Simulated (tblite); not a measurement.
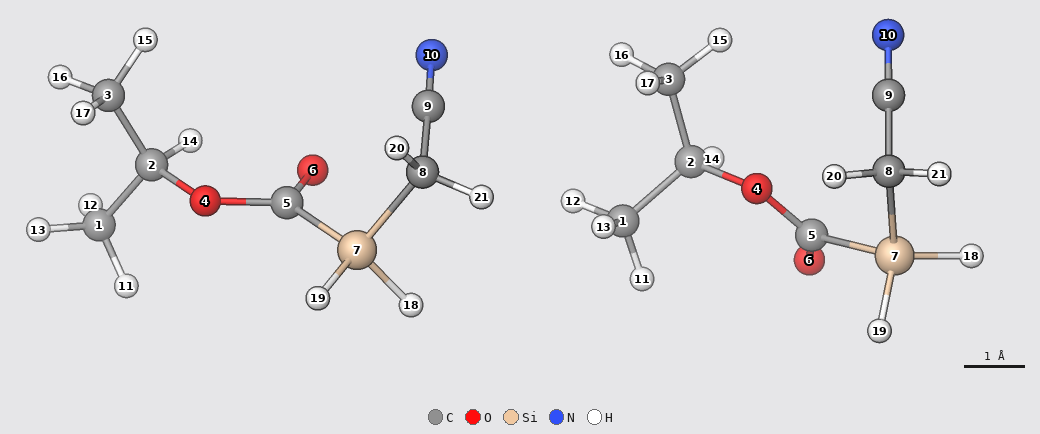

Two geometries of C6H11NO2Si, drawn at one scale. One is the start of a relaxation, the other its converged end. A ball-and-stick model, seen at a tilt.

Method: GFN2-xTB geometry optimisation, gas phase (tblite). 

### Which geometry has the lower energy?

The right one is the relaxed one. Over 196 geometry steps the energy falls by 95.6 kJ/mol. O6 moves most after the best rigid fit: 1.69 Å. Largest moves by element: O 1.69 Å, H 1.50 Å, N 1.28 Å, C 1.09 Å, Si 0.57 Å. Among the contacts that change: C5–Si7 1.837 → 1.920 Å, C5–O6 1.270 → 1.206 Å, O4–C5 1.387 → 1.329 Å, Si7–C8 1.871 → 1.921 Å. Among the angles between lasting bonds that change: O4–C5–Si7 123.7° → 109.5°, O4–C5–O6 116.5° → 124.8°, H15–C3–H16 103.0° → 109.2°. Among other motions, groups turn about C5–Si7 by about 90°, C1–C2 by about 35°, C2–O4 by about 30°. The run took 3 s on 1 thread of Arm Neoverse N1, with other jobs on the host.
